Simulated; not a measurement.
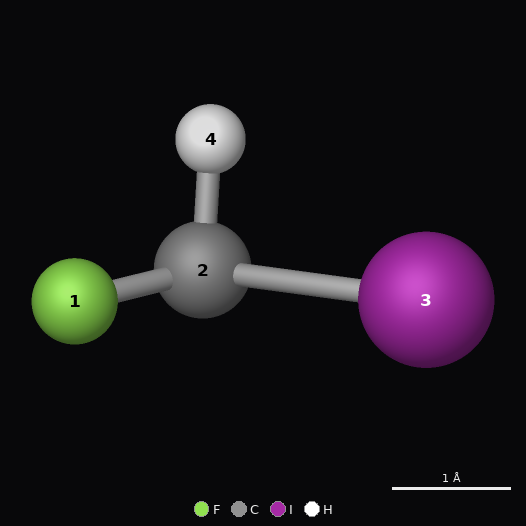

Atoms carry their numbers in the input. State: charge −1, singlet. The geometry was computed by an optimisation with PBE0-D4/def2-TZVPD. No frequency run is at hand to confirm it as a minimum.

Give these bond angles: F1–C2–I3, F1–C2–H4, I3–C2–H4.

```
   angle  degrees
F1–C2–I3    103.8
F1–C2–H4    101.2
I3–C2–H4     90.8
```

Time and hardware: the PBE0-D4/def2-TZVPD run behind this (4 atoms in its input) needed 21 s of wall time on 2 threads of Arm Neoverse V1. The host was shared with other jobs. The program was a development build.
